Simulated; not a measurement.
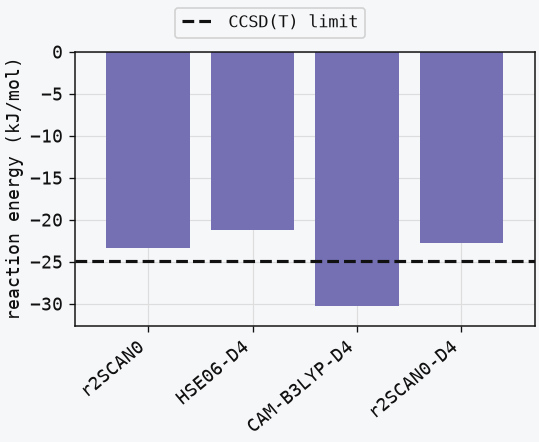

Electronic reaction energy of C₂H₇NZn (NC[CH2][ZnH]) + CH₅N (CN) → CH₅NZn (C[NH][ZnH]) + C₂H₇N (CCN) (SMILES in brackets) at several levels (functionals in def2-TZVPP unless a basis is named), isolated molecules at PBE0-D4 triple-zeta geometries, minima by their frequencies, no zero-point or thermal terms. The line is frozen-core CCSD(T) at the basis limit (MP2 extrapolated from triple and quadruple zeta, plus CCSD(T) less MP2 in a smaller set). Choice of cores on heavy atoms: Zn/Cu 3s3p. No dispersion term is added to r2SCAN0.

> What range do the values span, the line included?

From −30.3 kJ/mol (CAM-B3LYP-D4) to −21.2 kJ/mol (HSE06-D4).

> What do zero-point energy and temperature add?

Zero-point change −1.4 kJ/mol; at 298.15 K and 1 bar the CCSD(T) limit plus thermal terms gives an enthalpy of reaction of −25.6 and a free energy of −30.1 kJ/mol (harmonic PBE0-D4 modes, ideal gas).

Caveats: no scalar relativity up to krypton; one conformer of each flexible molecule.
